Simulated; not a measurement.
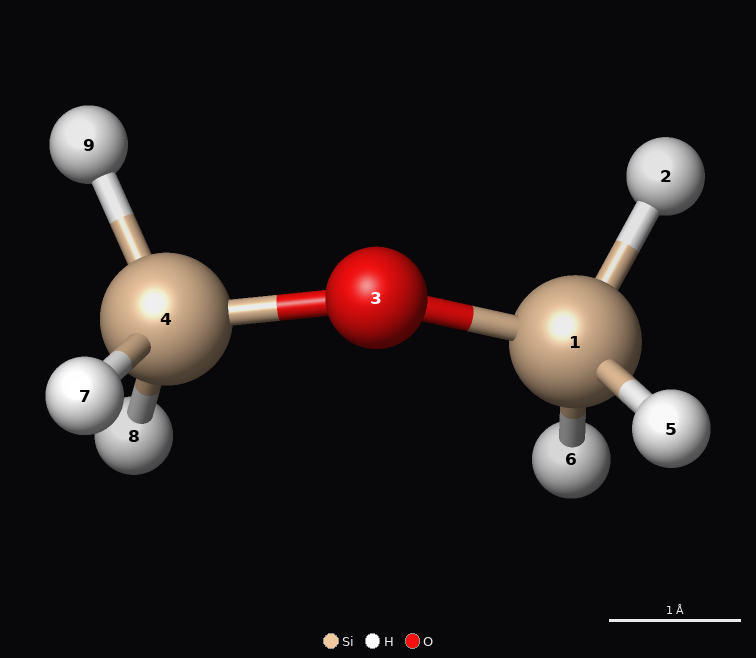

Atoms carry their numbers in the input. Computed geometry: PBE0-D4/def2-TZVP optimisation.

What are the angles Si1–O3–Si4, O3–Si1–H5, O3–Si1–H6, H2–Si1–O3?

| angle | degrees |
| --- | --- |
| Si1–O3–Si4 | 148.1 |
| O3–Si1–H5 | 109.2 |
| O3–Si1–H6 | 110.1 |
| H2–Si1–O3 | 109.3 |

The PBE0-D4/def2-TZVP relaxation behind this (9 atoms in its input) took 8 s on 8 threads of AMD EPYC 7B13. The host was shared, and the program was a development build.
